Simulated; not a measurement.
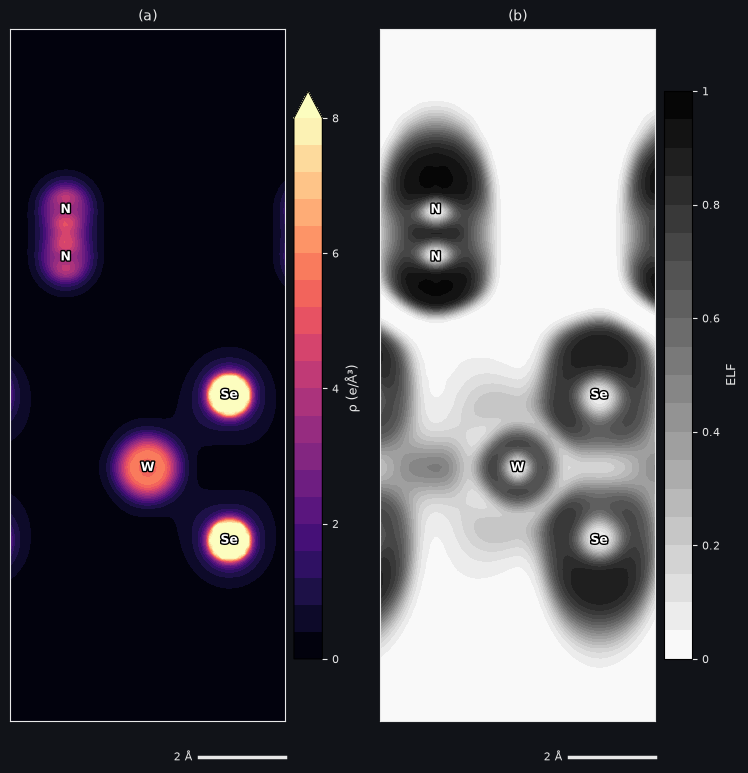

The picture shows: WSe₂N₂ (slab). (a) valence electron density; (b) ELF on the (110) plane of the calculation cell, a cut from vacuum to vacuum.

A point of a scan over the structure, not its minimum; PAW files of the earlier set (soft_1).

Computed with an electronic-structure code, DFT PBE+D3(BJ), scalar-relativistic, plane waves, PAW.

In a PAW calculation such maps are meaningful between the atoms, not at the nuclei.

> What does the map show?

The section cuts through W, Se and N sites. N–N (1.10 Å): the density is about 4.6 e/Å³ at the midpoint; the ELF peaks at about 0.85 between the atoms (inside overlapping PAW spheres, so only a guide) (a multiple bond). W–Se (2.54 Å): ρ at the midpoint is about 0.55 e/Å³; the ELF is about 0.55 at the midpoint. The density dies away to nearly zero in the vacuum. The ELF also peaks beside N, away from the bonds: lone-pair regions. The features right at W lie inside the PAW spheres, where the map follows smoothed inner orbitals and isn't to be read closely.

> Does the calculation make it a metal, or give it a gap?

It is gapped, with a Kohn–Sham gap of 1.6 eV on the k-point mesh, an upper bound to the gap of this method.

Run time: the PBE+D3(BJ) relaxation behind this (5 atoms in its input) took 49 s on one thread of Intel Xeon 6975P-C (Granite Rapids), with a peak memory of 0.48 GiB. The command was `dft run input.yaml --threads 1 --pin off --max-ram 3072MiB --backend cpu --events-out ev --progress --plain --runs-dir out`. The host was shared, and the program was a development build.
